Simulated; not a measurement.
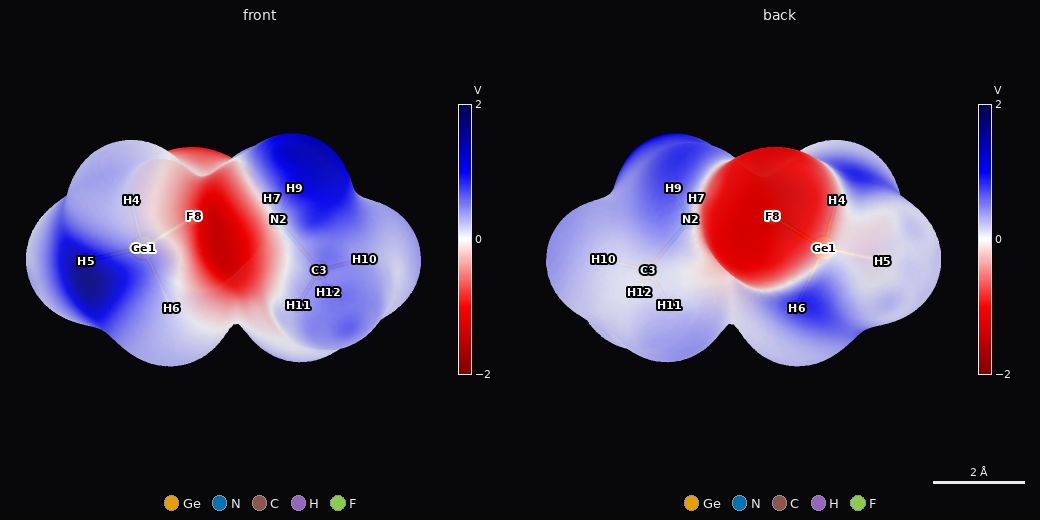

FGeH3···CH5N. The molecular electrostatic potential painted on the density surface at 0.002 e/bohr³, seen from the front and from behind; the colour scale runs from red (negative) to blue (positive).

All numbers below come from RKS PBE-D4/def2-SVP.

The calculation's input:

```
crystal:
  periodic: [false, false, false]
  atoms:
    - { symbol: Ge, position_ang: [0.0301, 0.6919, 1.4411] }
    - { symbol: "N", position_ang: [0.4968, -0.1252, -0.5785] }
    - { symbol: C, position_ang: [-0.3241, -1.1755, -1.1343] }
    - { symbol: H, position_ang: [1.0868, 1.6324, 1.9257] }
    - { symbol: H, position_ang: [-1.4208, 1.0189, 1.605] }
    - { symbol: H, position_ang: [0.2525, -0.646, 2.1852] }
    - { symbol: H, position_ang: [0.1698, 1.1552, -0.7807] }
    - { symbol: F, position_ang: [-0.1252, 2.1135, -0.112] }
    - { symbol: H, position_ang: [1.4817, -0.3183, -0.7059] }
    - { symbol: H, position_ang: [-0.157, -1.2689, -2.2124] }
    - { symbol: H, position_ang: [-1.373, -0.9328, -0.9654] }
    - { symbol: H, position_ang: [-0.1175, -2.1452, -0.6678] }
basis:
  gaussian: { orbitals: def2-SVP }
hamiltonian:
  xc: pbe
  dispersion: d4
relax:
  f_tol: 0.15
  max_steps: 25
  restrain:
    - { distance: [0, 7], at: 1.77, k: 30.0 }
    - { distance: [6, 1], at: 1.02, k: 30.0 }
    - { distance: [0, 1], at: 3.21, k: 30.0 }
    - { distance: [6, 7], at: 2.18, k: 30.0 }
output:
  orbitals: {}
```

Run with:

```sh
dft run input.yaml --threads 2 --pin off --max-ram 3072MiB --backend cpu --events-out ev --progress --plain --runs-dir out
```

The fields are those of the relaxed geometry.

**Which sites attract a positive test charge, and which a negative one?**

A positive charge is drawn to the negative regions and a negative charge to the positive ones. The most negative region (about −1.3 V) lies over the gap between the two molecules, near Ge1 and N2, the most positive (about +1.6 V) over Ge1. N2 is a likely acceptor of a hydrogen bond.

The PBE-D4/def2-SVP relaxation behind this (12 atoms in its input) took 30 s of wall time on 2 threads of Arm Neoverse V2, with a peak memory of 0.16 GiB. The host was shared, so the time is rough. The program was a development build.
